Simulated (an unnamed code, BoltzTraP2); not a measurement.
# Carriers in PbO (invented, started as wurtzite)

How do electrons and holes move in PbO (invented, started as wurtzite)? Find the band edges, their curvature and the transport coefficients against doping.

Program: the unnamed code. Level of theory: DFT PBEsol, scalar-relativistic, plane waves, PAW. Results are calculated unless marked as measured.

## Step 1: Starting point

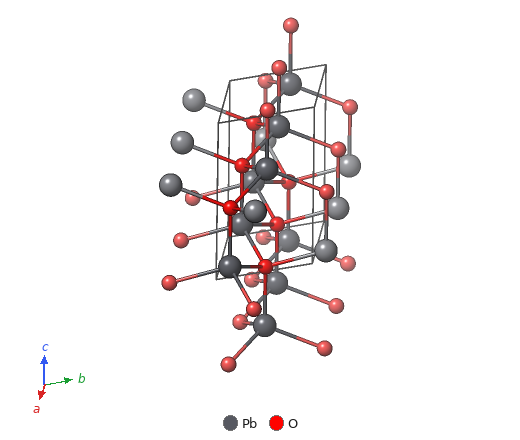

The starting structure, seen slightly off an axis (lead dark grey, oxygen red). 3×1×1 cells are drawn. Some periodic images of atoms are drawn too.

## Step 2: A first look on a coarse mesh

A cheap first run: it tells metal from semiconductor and sets the mesh and the occupations of what follows.

input.yaml

```yaml
crystal:
  lattice:
    - [3.510939, 0.0, 0.0]
    - [-1.755469, 3.040562, 0.0]
    - [0.0, 0.0, 5.73336]
  atoms:
    - { symbol: Pb, position: [0.333333, 0.666667, 0.0] }
    - { symbol: Pb, position: [0.666667, 0.333333, 0.5] }
    - { symbol: O, position: [0.333333, 0.666667, 0.375] }
    - { symbol: O, position: [0.666667, 0.333333, 0.875] }
kpoints:
  mp_grid: { grid: [6, 6, 4] }
hamiltonian:
  xc: pbesol
scf:
  occupations: { method: gaussian, width: 0.1 }
output:
  forces: true
  stress: true
  eigenvalues: true
```

Run with:

```console
$ dft run input.yaml --threads 2 --pin off --max-ram 5120MiB --backend cpu --events-out ev --progress --plain --runs-dir out
```

Numbers of over 12 decimals in the logs are rounded to 6 here.

Output:

```text
Warning: the atoms were moved onto the symmetric positions of the space group found under crystal.symmetry.tolerance 1.0e-5 (fractional; no operation is sought that the atoms, as they stand in a round, miss by more than twice it, and no atom is moved by as much as it), and the run uses the moved positions. Before a round's move an operation carried an atom to 3.51e-6 Å from where it should land, the largest such dist [...]
Engine: dft, aarch64-unknown-linux-gnu
Pseudopotentials: kind: paw
Pseudopotential: Pb, paw, valence charge 14, recommended cutoff 420 eV (normal), Pb.paw
Pseudopotential: O, paw, valence charge 6, recommended cutoff 420 eV (normal), O.paw
Functional definition: PBEsol
  exchange = pbesol_x
  correlation = pbesol_c
Crystal: 4 atoms, lattice volume = 61.205 Å³
Basis set: ecut = 420 eV, 1189 PW (Γ), exchange–correlation on 48×48×80 points (8 copies of the dense FFT grid, shifted against one another)
Bands: 24, of which v1, the nominal top of the filled ones, is band 20 counted from 1 (19 counted from 0)
Symmetry: 12 space group operations
Space group: P63mc (ITA 186), of the structure as read, at distance tolerance 3.9e-5 Å
k-points: 21 of 144 (time reversal used)
Non-local potential: Pb, projectors of the file, l = 0: 2, l = 1: 2, l = 2: 2, l = 3: 2
Non-local potential: O, projectors of the file, l = 0: 2, l = 1: 2, l = 2: 1
PAW form: soft (Blöchl's): semilocal exchange-correlation on the pseudo side does not see the compensation charge
PAW frozen core: Pb, regenerated for the run's functional, and the local potential with it (the file was generated under x = pbe(κ = 0.804, μ = 0.219515), c = pbe(β = 0.066725))
PAW frozen core: O, regenerated for the run's functional, and the local potential with it (the file was generated under x = pbe(κ = 0.804, μ = 0.219515), c = pbe(β = 0.066725))
PAW one-centre angular grid: Pb, 590 points (default); XC on 64 Gauss nodes
PAW one-centre angular grid: O, 110 points (default); XC on 64 Gauss nodes
Initial density: superposition of atomic densities (neutral atoms: chi_scale 0, normalization atom), corrected by the library's trained network
Initial wavefunctions: pseudopotential atomic-orbital guess
Functional: x = pbesol(κ = 0.804, μ = 0.123457), c = pbesol(β = 0.046)
SCF iter   1: F=—  HF=-24627.284828 eV  |F-HF|=—  |Δ(HF+E_count)|=         —  Δρ=2.29e-2  dr2=2.85e-1  ethr=1.77e-3  ⟨swp⟩=6.4  Hψ=2394  notcnv=0
preconditioner: auto → Resta (q_TF=auto, 2.542 Å⁻¹)  ε∞=4.5  [insulator: Δε(μ)=0.921 eV  Ē_g=16.150 eV  σ=0.100 eV  W_gap=1.00  n_scr=22 (ndim 8)  ℏωp=30.0 eV  f_vac=0.008  D(μ)=0.00/eV (n_scr^D=0)  ε∞_Penn≈4.5]
SCF iter   2: F=—  HF=-24627.229557 eV  |F-HF|=—  |Δ(HF+E_count)|=   5.53e-2  Δρ=7.81e-3  dr2=3.90e-2  ethr=7.13e-4  ⟨swp⟩=2.2  Hψ=808  notcnv=0
SCF iter   3: F=—  HF=-24627.221860 eV  |F-HF|=—  |Δ(HF+E_count)|=   7.70e-3  Δρ=1.51e-3  dr2=1.05e-3  ethr=9.75e-5  ⟨swp⟩=2.0  Hψ=647  notcnv=0
SCF iter   4: F=—  HF=-24627.221899 eV  |F-HF|=—  |Δ(HF+E_count)|=   3.85e-5  Δρ=4.25e-4  dr2=7.28e-5  ethr=2.61e-6  ⟨swp⟩=2.8  Hψ=980  notcnv=0
SCF iter   5: F=—  HF=-24627.221856 eV  |F-HF|=—  |Δ(HF+E_count)|=   4.33e-5  Δρ=1.52e-4  dr2=9.94e-6  ethr=1.82e-7  ⟨swp⟩=2.0  Hψ=927  notcnv=0
SCF iter   6: F=—  HF=-24627.221854 eV  |F-HF|=—  |Δ(HF+E_count)|=   1.87e-6  Δρ=3.50e-5  dr2=5.87e-7  ethr=2.49e-8  ⟨swp⟩=2.6  Hψ=922  notcnv=0
SCF iter   7: F=-24627.221854 eV  HF=-24627.221854 eV  |F-HF|=2.94e-9  |Δ(HF+E_count)|=   8.43e-9  Δρ=4.03e-6  dr2=9.67e-9  ethr=2.50e-10  ⟨swp⟩=8.0  Hψ=2668  notcnv=0
SCF 1 converged in 7 iterations: F = -24627.221854 eV  dr2 = 9.67e-9
  greatest PAW one-centre occupation: 0.981 electrons in one spin orbital (limit 2), on the Pb atom at site 0 (counted from 0), in its partial waves of l = 2
SCF converged after 7 iterations
Free energy (F): -24627.221854 eV
Harris-Foulkes:  -24627.221854 eV  (|F-HF|=2.94e-9)
Internal energy: -24627.221854 eV  (E = F + TS)
E sigma→0 (E₀):  -24627.221854 eV
Fermi energy:    14.384488 eV
--- Per-component energies (eV) ---
  E_band       = 38.881050
  E_kinetic    = 951.509679
  E_local      = -2494.118841  (includes V_loc(G=0)·N_el)
  E_nonlocal   = 803.985289
  E_hartree    = 991.330815
  E_xc         = -592.578899
  E_vxc        = -463.902832  (∫ρ·V_xc dr)
  E_paw        = -20815.917096  (= ΣΔE_a)
  E_vpaw       = -741.258522  (= ΣTr[D̂ρ^β])
  E_aug_tail   = 0.004869  (compensation charges beyond the density's cutoff)
  E_ewald      = -3471.632477
  E_core_change = 0.194809  (= ΣΔE_core)
  E_smearing   = -0.000000  (= −TS)
  E_closure    = 0.000000  (closes the sum)
  Σ components = -24627.221854   (vs F -24627.221854, Δ=0.00e0)
--- Forces (eV/Å), atoms counted from 1 ---
  atom   1  Pb     0.00000000    -0.00000000     0.13576069
  atom   2  Pb    -0.00000000     0.00000000     0.13576069
  atom   3  O      0.00000000    -0.00000000    -0.13577986
  atom   4  O     -0.00000000     0.00000000    -0.13577986
  max |Σ_I F_I| component: 3.83e-5 eV/Å
--- Stress (GPa, compression-positive) ---
       49.416995      -0.000000       0.000000
       -0.000000      49.416995       0.000000
        0.000000      -0.000000      50.034466
  P = ⅓ Tr σ = 49.6228 GPa (496.228 kbar)
--- Band table (eV; the first three rows and the last of 21) ---
  k-point 0: bands = [... 16 lower, 9.5976, 9.6646, 9.6646, 10.8419, 15.8973, 19.8826, 19.8826, 20.2838]
  k-point 1: bands = [... 16 lower, 9.5417, 9.5417, 9.9721, 10.8207, 15.9530, 18.4982, 19.9222, 19.9223]
  k-point 2: bands = [... 16 lower, 9.2491, 9.2491, 10.5684, 10.5684, 16.6150, 16.6150, 20.1314, 20.1314]
  k-point 20: bands = [... 16 lower, 8.4018, 8.4018, 13.3725, 13.3725, 15.9908, 15.9908, 16.1674, 16.1674]
```

Elapsed: 1.9 s, on 2 threads of Arm Neoverse V1, shared host; peak memory 0.33 GiB.

A gap read on the k-mesh alone can miss the band edges.

Numbers from this step:

* free energy: -24627.2219 eV
* pressure: 49.62 GPa
* energy per atom: -6156.8055 eV
* volume per atom: 15.30 Å³
* VBM k: 0.1667, 0.3333, 0
* CBM k: 0, -0.5, 0
* gap on the ground-state mesh: 0.9779 eV
* direct gap on the ground-state mesh: 1.177 eV

Force by atom:

```csv
atom,x (eV/Å),y (eV/Å),z (eV/Å),size
Pb1,0.000,0.000,0.136,0.136
Pb2,0.000,0.000,0.136,0.136
O3,0.000,0.000,-0.136,0.136
O4,0.000,0.000,-0.136,0.136
```

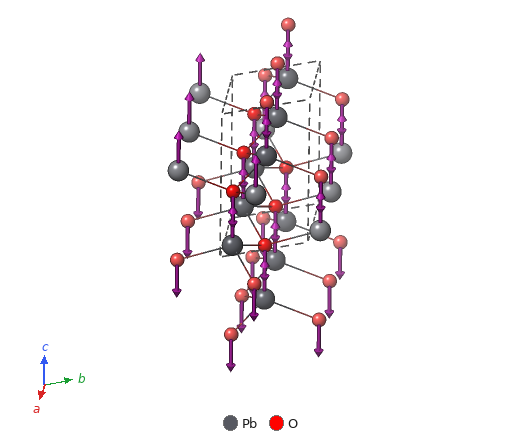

Force as arrows, the longest 0.136 eV/Å. 3×1×1 cells are drawn. Some periodic images of atoms are drawn too.

The cell starts compressed (49.6 GPa), and the mesh shows a gap of 0.98 eV.

## Step 3: Rough relaxation

The start is far from rest, so a rough relaxation on the coarse mesh comes first.

input.yaml, as its differences from that of step 2:

```diff
@@ -20 +20,6 @@
   eigenvalues: true
+relax:
+  adjacent_minimum: "off"
+  f_tol: 0.05
+  max_steps: 80
+  cell: { stress_tol: 0.5 }
```

Output:

```text
[...]
Crystal: 4 atoms, lattice volume = 61.205 Å³
Basis set: ecut = 420 eV, 1189 PW (Γ), exchange–correlation on 48×48×80 points (8 copies of the dense FFT grid, shifted against one another)
Bands: 24, of which v1, the nominal top of the filled ones, is band 20 counted from 1 (19 counted from 0)
Symmetry: 12 space group operations
[...]
k-points: 21 of 144 (time reversal used)
[...]
SCF iter   1: F=—  HF=-24627.284828 eV  |F-HF|=—  |Δ(HF+E_count)|=         —  Δρ=2.29e-2  dr2=2.85e-1  ethr=1.77e-3  ⟨swp⟩=6.4  Hψ=2394  notcnv=0
[...]
SCF iter   7: F=-24627.221854 eV  HF=-24627.221854 eV  |F-HF|=2.67e-9  |Δ(HF+E_count)|=   4.99e-9  Δρ=4.07e-6  dr2=9.79e-9  ethr=2.50e-10  ⟨swp⟩=8.0  Hψ=2666  notcnv=0
SCF 1 converged in 7 iterations: F = -24627.221854 eV  dr2 = 9.79e-9
[...]
relax step   1: F+E_penalty+E_count = -24627.22185380 eV  Δ(F+E_penalty+E_count) = +0.000e0 eV  max|allowed force component| = 1.358e-1 eV/Å  Δτ_max = 0.0000 Å  P = +49.623 GPa  Ω = 61.205 Å³  (7 SCF iters, dr2 threshold 1.00e-7 eV, accepted)
Crystal: 4 atoms, lattice volume = 70.515 Å³
Basis set: ecut = 420 eV, 1389 PW (Γ), exchange–correlation on 48×48×80 points (8 copies of the dense FFT grid, shifted against one another)
[...]
iter 1 solved again at ethr=4.07e-4 eV; its pass at ethr=3.10e-3 eV (dr2=1.63e-1 eV) is discarded
[...]
SCF iter   6: F=-24629.164944 eV  HF=-24629.164944 eV  |F-HF|=9.07e-8  |Δ(HF+E_count)|=   3.01e-6  Δρ=1.84e-5  dr2=2.12e-7  ethr=1.00e-9  ⟨swp⟩=7.8  Hψ=2568  notcnv=0
SCF 2 converged in 6 iterations: F = -24629.164944 eV  dr2 = 2.12e-7
relax step   2: F+E_penalty+E_count = -24629.16494410 eV  Δ(F+E_penalty+E_count) = -1.943e0 eV  max|allowed force component| = 3.671e-2 eV/Å  Δτ_max = 0.0033 Å  P = +20.724 GPa  Ω = 70.515 Å³  energy of the carried Pulay correction = -2.155e-2 eV  (6 SCF iters, dr2 threshold 4.00e-7 eV, accepted)
Crystal: 4 atoms, lattice volume = 79.137 Å³
Basis set: ecut = 420 eV, 1545 PW (Γ), exchange–correlation on 48×48×80 points (8 copies of the dense FFT grid, shifted against one another)
[...]
SCF iter   6: F=-24629.803808 eV  HF=-24629.803807 eV  |F-HF|=1.80e-7  |Δ(HF+E_count)|=   3.75e-6  Δρ=1.80e-5  dr2=2.53e-7  ethr=1.00e-9  ⟨swp⟩=7.1  Hψ=2481  notcnv=0
SCF 3 converged in 6 iterations: F = -24629.803808 eV  dr2 = 2.53e-7
relax step   3: F+E_penalty+E_count = -24629.80380757 eV  Δ(F+E_penalty+E_count) = -6.389e-1 eV  max|allowed force component| = 2.166e-3 eV/Å  Δτ_max = 0.0033 Å  P = +4.840 GPa  Ω = 79.137 Å³  energy of the carried Pulay correction = -3.898e-2 eV  (6 SCF iters, dr2 threshold 4.00e-7 eV, accepted)
[... from here on, the SCF cycles and remarks between the steps are left out ...]
relax step   4: F+E_penalty+E_count = -24629.85147642 eV  Δ(F+E_penalty+E_count) = -4.767e-2 eV  max|allowed force component| = 1.596e-2 eV/Å  Δτ_max = 0.0076 Å  P = +0.583 GPa  Ω = 82.235 Å³  energy of the carried Pulay correction = -4.474e-2 eV  (6 SCF iters, dr2 threshold 4.00e-7 eV, accepted)
relax step   5: F+E_penalty+E_count = -24629.85229520 eV  Δ(F+E_penalty+E_count) = -8.188e-4 eV  max|allowed force component| = 2.444e-2 eV/Å  Δτ_max = 0.0052 Å  P = -0.059 GPa  Ω = 82.720 Å³  energy of the carried Pulay correction = -4.562e-2 eV  (5 SCF iters, dr2 threshold 4.00e-7 eV, accepted)
relax step   6: F+E_penalty+E_count = -24630.07756515 eV  Δ(F+E_penalty+E_count) = -2.253e-1 eV  max|allowed force component| = 2.372e-2 eV/Å  Δτ_max = 0.0000 Å  P = +3.179 GPa  Ω = 82.720 Å³  stress off target by 3.55e0 GPa  SCF on the basis re-selected at this cell (its energy is not comparable with the rows above)  (7 SCF iters)
relax step   7: F+E_penalty+E_count = -24630.11241237 eV  Δ(F+E_penalty+E_count) = -3.485e-2 eV  max|allowed force component| = 1.735e-2 eV/Å  Δτ_max = 0.0137 Å  P = +0.545 GPa  Ω = 85.398 Å³  energy of the carried Pulay correction = -5.899e-3 eV  (6 SCF iters, dr2 threshold 4.00e-7 eV, accepted)
relax step   8: F+E_penalty+E_count = -24630.11961121 eV  Δ(F+E_penalty+E_count) = -7.199e-3 eV  max|allowed force component| = 4.770e-2 eV/Å  Δτ_max = 0.0234 Å  P = -0.616 GPa  Ω = 86.408 Å³  energy of the carried Pulay correction = -8.471e-3 eV  (6 SCF iters, dr2 threshold 4.00e-7 eV, accepted)
relax step   9: F+E_penalty+E_count = -24630.12513173 eV  Δ(F+E_penalty+E_count) = -5.521e-3 eV  max|allowed force component| = 5.350e-2 eV/Å  Δτ_max = 0.0234 Å  P = -1.054 GPa  Ω = 86.405 Å³  energy of the carried Pulay correction = -8.412e-3 eV  (6 SCF iters, dr2 threshold 4.00e-7 eV, accepted)
relax step  10: F+E_penalty+E_count = -24630.13745986 eV  Δ(F+E_penalty+E_count) = -1.233e-2 eV  max|allowed force component| = 1.401e-2 eV/Å  Δτ_max = 0.0210 Å  P = +0.086 GPa  Ω = 84.543 Å³  energy of the carried Pulay correction = -3.710e-3 eV  (6 SCF iters, dr2 threshold 4.00e-7 eV, accepted)
relax step  11: F+E_penalty+E_count = -24630.15474468 eV  Δ(F+E_penalty+E_count) = -1.728e-2 eV  max|allowed force component| = 1.478e-2 eV/Å  Δτ_max = 0.0000 Å  P = +0.297 GPa  Ω = 84.543 Å³  stress off target by 5.83e-1 GPa  SCF on the basis re-selected at this cell (its energy is not comparable with the rows above)  (6 SCF iters)
relax step  12: F+E_penalty+E_count = -24630.15875798 eV  Δ(F+E_penalty+E_count) = -4.013e-3 eV  max|allowed force component| = 3.825e-3 eV/Å  Δτ_max = 0.0141 Å  P = +0.147 GPa  Ω = 84.414 Å³  energy of the carried Pulay correction = +3.063e-4 eV  (6 SCF iters, dr2 threshold 4.00e-7 eV, accepted)
[...]
SCF iter   4: F=-24630.158677 eV  HF=-24630.158677 eV  |F-HF|=3.16e-9  |Δ(HF+E_count)|=   5.03e-9  Δρ=1.71e-6  dr2=2.63e-9  ethr=1.00e-11  ⟨swp⟩=4.8  Hψ=2428  notcnv=0
SCF 13 converged in 4 iterations: F = -24630.158677 eV  dr2 = 2.63e-9
relax step  13: F+E_penalty+E_count = -24630.15867685 eV  Δ(F+E_penalty+E_count) = +8.113e-5 eV  max|allowed force component| = 3.853e-3 eV/Å  Δτ_max = 0.0000 Å  P = +0.150 GPa  Ω = 84.414 Å³  stress off target by 2.91e-1 GPa  SCF on the basis re-selected at this cell (its energy is not comparable with the rows above)  (4 SCF iters)
basis re-selected at this cell: Δ(F+E_penalty+E_count) = +8.113e-5 eV, ΔP = +0.003 GPa vs the last step (what re-selecting the basis moved, of the pressure what is left beyond the Pulay correction that the steps carried, after the strain that the cell walked since its last selection, with what the two solves' SCF thresholds leave and, on support functions, any second-order correction that the steps lacked; it is no m [...]
SCF converged after 4 iterations
Free energy (F): -24630.158677 eV
[...]
Internal energy: -24630.158677 eV  (E = F + TS)
E sigma→0 (E₀):  -24630.158677 eV
Fermi energy:    8.760685 eV
[...]
--- Forces (eV/Å), atoms counted from 1 ---
  atom   1  Pb     0.00000000     0.00000000     0.00385123
  atom   2  Pb    -0.00000000    -0.00000000     0.00385123
  atom   3  O      0.00000000     0.00000000    -0.00385504
  atom   4  O     -0.00000000    -0.00000000    -0.00385504
  max |Σ_I F_I| component: 7.63e-6 eV/Å
--- Stress (GPa, compression-positive) ---
        0.290898       0.000000       0.000000
        0.000000       0.290898       0.000000
        0.000000       0.000000      -0.131705
  P = ⅓ Tr σ = 0.1500 GPa (1.500 kbar)
--- Band table (eV; the first three rows and the last of 21) ---
  k-point 0: bands = [... 16 lower, 4.8539, 5.5971, 5.5971, 5.6401, 11.5032, 12.5815, 12.5815, 13.2733]
  k-point 1: bands = [... 16 lower, 5.2341, 5.4973, 5.4973, 5.9707, 11.2235, 12.5722, 12.5722, 13.0544]
  k-point 2: bands = [... 16 lower, 5.2406, 5.2406, 6.1541, 6.1541, 11.3502, 11.3502, 12.7060, 12.7060]
  k-point 20: bands = [... 16 lower, 5.3619, 5.3619, 7.8458, 7.8458, 9.8967, 9.8967, 11.2509, 11.2509]
--- Relaxed structure (10 steps of the walk, 10 accepted, 3 SCFs on fresh bases) ---
  F+E_penalty+E_count = -24630.15867685 eV   max|allowed force component| = 3.853e-3 eV/Å   (the final SCF, on the basis selected at the relaxed cell)
  cell:  # Å, volume = 84.4143 Å³
    - [4.148670, -3.4111044763381246e-7, 0]
    - [-2.074335, 3.592854, 0]
    - [0, 0, 5.663271]
  atoms:
    - { symbol: Pb, position: [0.333333, 0.666667, -0.018906] }
    - { symbol: Pb, position: [0.666667, 0.333333, 0.481094] }
    - { symbol: O, position: [0.333333, 0.666667, 0.393906] }
    - { symbol: O, position: [0.666667, 0.333333, 0.893906] }
```

The job ended after 28 s (2 threads; peak memory 0.35 GiB).

The steps of the relaxation:

```csv
step,energy less that of the first step (eV),largest force component (eV/Å),pressure (GPa),volume (Å³)
1,0.0000,0.1358,49.62,61.20
2,-1.9431,0.0367,20.72,70.52
3,-2.5820,0.0022,4.84,79.14
4,-2.6296,0.0160,0.58,82.24
5,-2.6304,0.0244,-0.06,82.72
6*,-2.8557,0.0237,3.18,82.72
7,-2.8906,0.0174,0.54,85.40
8,-2.8978,0.0477,-0.62,86.41
9,-2.9033,0.0535,-1.05,86.40
10,-2.9156,0.0140,0.09,84.54
11*,-2.9329,0.0148,0.30,84.54
12,-2.9369,0.0038,0.15,84.41
13*,-2.9368,0.0039,0.15,84.41
```

Relaxation steps marked * repeat the geometry before them on a plane-wave basis chosen anew for their cell, so energy and pressure can jump there.

Forces are held to the 12 operations that the run works with; a distortion that breaks them can't arise in this run.

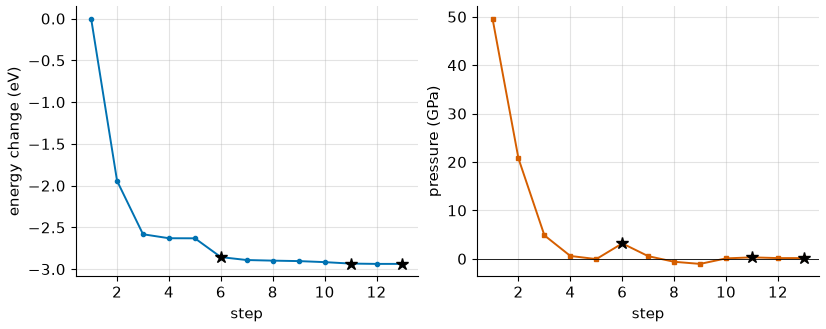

Energy and pressure along the relaxation. Stars mark steps on a basis chosen anew.

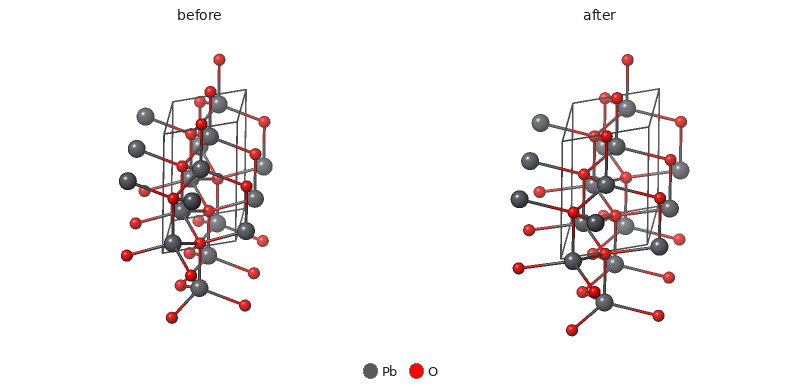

Before and after, at one scale.

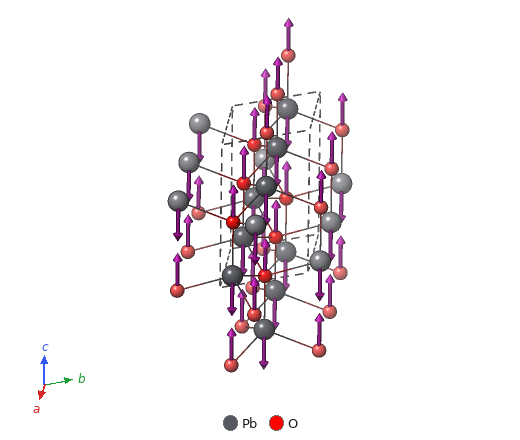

Displacements in the relaxation, exaggerated, measured against the changing cell; the longest in the cell stands for 0.11 Å. 3×1×1 cells are drawn. Some periodic images of atoms are drawn too.

```csv
cell as run,before,after,change
a (Å),3.511,4.149,+18.2 %
b (Å),3.511,4.149,+18.2 %
c (Å),5.733,5.663,-1.2 %
volume (Å³/atom),15.30,21.10,+37.9 %
```

The atoms that moved most (Å, as changes of fractional coordinates times the final cell):

```csv
atom,dx,dy,dz,length
O4,0.000,0.000,0.107,0.107
Pb2,0.000,0.000,-0.107,0.107
Pb1,0.000,0.000,-0.107,0.107
O3,0.000,0.000,0.107,0.107
```

The relaxed structure:

```xyz
4
Lattice="4.1487 0.0000 0.0000 -2.0743 3.5929 0.0000 0.0000 0.0000 5.6633" Properties=species:S:1:pos:R:3 pbc="T T T"
Pb    0.0000    2.3952   -0.1071
Pb    2.0743    1.1976    2.7246
O     0.0000    2.3952    2.2308
O     2.0743    1.1976    5.0624
```

Numbers from this step:

```yaml
free_energy: -24630.1587 eV
pressure: 0.1500 GPa
energy_per_atom: -6157.5397 eV
volume_per_atom: 21.10 Å³
vbm_k: 0.3333, 0.3333, -0.5
cbm_k: 0, -0.5, -0.5
gap_on_the_ground_state_mesh: 1.832 eV
direct_gap_on_the_ground_state_mesh: 2.051 eV
```

The relaxation ends with a largest force component of 0.0039 eV/Å and a pressure of 0.15 GPa.

(Part 1 of 4 ends here.)

[Launcher and loader lines and one remark on files are left out of these logs.]

[Logs are printed without paths, hosts, clocks, repeated set-up lines and the standing remarks that a program may print on its own settings, such as how far it seeks lower states.]

[Hosts, paths, dates, database ids (printed as entryN), source tags and the programs' standing remarks are cut or masked in the printed files.]
